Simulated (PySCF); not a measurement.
**Solver options tried on YI**

The same problem is solved with other solver options, one edit a run.

Method: method and basis as typed in the scripts; program: PySCF 2.14.0.

## 1. The starting structure

YI: 2 atoms, charge 0, spin multiplicity 1.

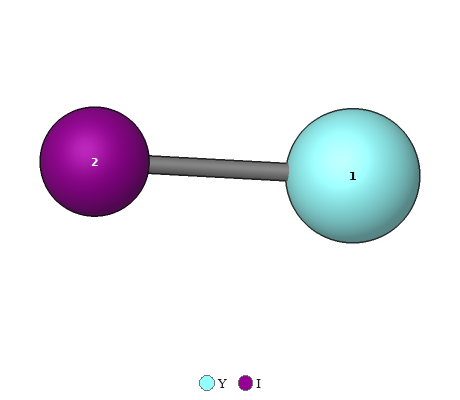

As it starts; yttrium light teal, iodine purple; atoms are numbered from 1 in the order of the file.

## 2. Base script

Input file input.py:

```python
from pyscf import gto, scf
from pyscf.prop.polarizability import rhf as pol

mol = gto.M(
    atom='Y 0 0 0; I 0 0 2.775',
    basis='def2-svpd',
    ecp={'Y': 'def2-svpd', 'I': 'def2-svpd'},
    charge=0,
    spin=0,
    verbose=3,
)
mf = scf.RHF(mol)
mf.kernel()
print('polarizability (a.u.)')
print(pol.Polarizability(mf).polarizability().round(4))
mf.dip_moment()
print('orbital energies (hartree):', mf.mo_energy[..., max(0, mol.nelec[1]-3):mol.nelec[0]+3].round(4))
```

The run is started by

```
$ python input.py
```

Its log is not repeated here.

In short: E(SCF) = -334.570805 Eh, μ = 2.88 D, α(xx, yy, zz) = 160.9, 160.9, 176.9 bohr³.

The bond length is a typed value, not an optimised one.

## 3. Damping 0.95

Edit 1 changes damping: none → 0.95.

input.py: that of step 2 with these lines changed.

```diff
@@ -12,2 +12,4 @@
 mf = scf.RHF(mol)
+mf.damp = 0.95
+mf.diis_start_cycle = 8
 mf.kernel()
```

The run is started by

```
$ python input.py
```

Standard output:

```text
converged SCF energy = -334.570805384652
polarizability (a.u.)
[[160.9413   0.       0.    ]
 [  0.     160.9413  -0.    ]
 [  0.      -0.     176.9118]]
Dipole moment(X, Y, Z, Debye):  0.00000,  0.00000, -2.88164
orbital energies (hartree): [-0.3699 -0.3699 -0.2278  0.0159  0.0159  0.0183]
```

It took 3.3 s on 1 thread, shared host.

This run: E(SCF) = -334.570805 Eh (no change), μ = 2.88 D, α(xx, yy, zz) = 160.9, 160.9, 176.9 bohr³.

## 4. Point-group symmetry on

Edit 2 changes point-group symmetry: off → on.

input.py: that of step 2 with these lines changed.

```diff
@@ -9,2 +9,3 @@
     spin=0,
+    symmetry=True,
     verbose=3,
```

The run is started by

```
$ python input.py
```

Standard output:

```text
converged SCF energy = -334.57080538465
polarizability (a.u.)
[[160.9408  -0.      -0.    ]
 [ -0.     160.9408  -0.    ]
 [ -0.      -0.     176.9116]]
Dipole moment(X, Y, Z, Debye):  0.00000,  0.00000, -2.88163
orbital energies (hartree): [-0.3699 -0.3699 -0.2278  0.0159  0.0159  0.0183]
```

Wall time 3.1 s (1 thread, shared host).

Result: E(SCF) = -334.570805 Eh (no change), μ = 2.88 D, α(xx, yy, zz) = 160.9, 160.9, 176.9 bohr³.

## 5. All runs together

```
                    run  E(SCF) (hartree)  from base (eV)  dipole (D)       after the SCF
                   base       -334.570805               0        2.88  mean α 166.3 bohr³
           damping 0.95       -334.570805          0.0000        2.88  mean α 166.3 bohr³
point-group symmetry on       -334.570805          0.0000        2.88  mean α 166.3 bohr³
```

Wall time on 1 thread, shared host, start-up included: base 3.2 s; damping 0.95 3.3 s; point-group symmetry on 3.1 s.

What this shows: The SCF energy stays the same, to the digits that matter, with damping 0.95 or point-group symmetry on.
